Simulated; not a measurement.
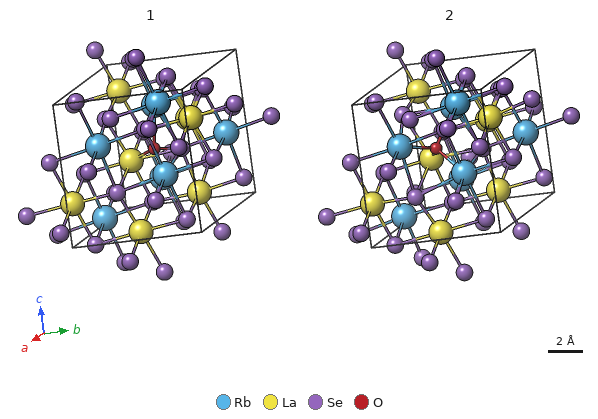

Two geometries of a defect cell of composition Rb7La7Se14O (cell charge −2), drawn at one scale. One is the start of a relaxation, the other its converged end. The picture is a ball-and-stick view of the cell of the calculation (origin shifted), seen slightly off an axis.

Method: DFT PBE, scalar-relativistic, plane waves, PAW. Settings: plane-wave cutoff 420 eV; k-point mesh 2 × 2 × 2; occupations gaussian; smearing width 0.02 eV; mesh shifted by (0.5, 0.5, 0.5); no spin polarisation; atoms relaxed in a fixed cell; force threshold 0.03 eV/Å; at most 40 steps.

**Which of the two is the end point?**

Structure 2 is the relaxed one. Atoms near the defect were shaken at random by about 0.05 Å in each direction, so part of the fall in energy undoes that. After 8 geometry steps the energy has fallen by 2.965 eV per cell of the calculation. The largest force component goes from 2.6 to 0.024 eV/Å. The atom that moves furthest is the O atom (1.21 Å roughly along [2 −2 1]). Largest moves by element: O 1.21 Å, La 0.45 Å, Se 0.31 Å, Rb 0.20 Å. The lattice vectors keep their values. Among the contacts that change: O–Rb 4.136 → 2.725 Å, O–Se 1.803 → 3.194 Å, La–Se 3.084 → 3.400 Å, La–Se 3.104 → 3.400 Å. New bonds form, among them: O–Rb (4.14 → 2.73 Å). Bonds break, among them: O–Se (1.80 → 3.19 Å). Among the angles between lasting bonds that change: Rb–Se–La 88.1° → 73.1°, Rb–Se–La 87.8° → 73.8°, Rb–Se–La 164.4° → 151.5°. Cost: 4.5 min on 8 threads of Arm Neoverse V1, with other jobs on the host, peak memory 4 GiB.

Limits of the set-up: the cell is charged, on a uniform background, and energies carry no finite-size correction.
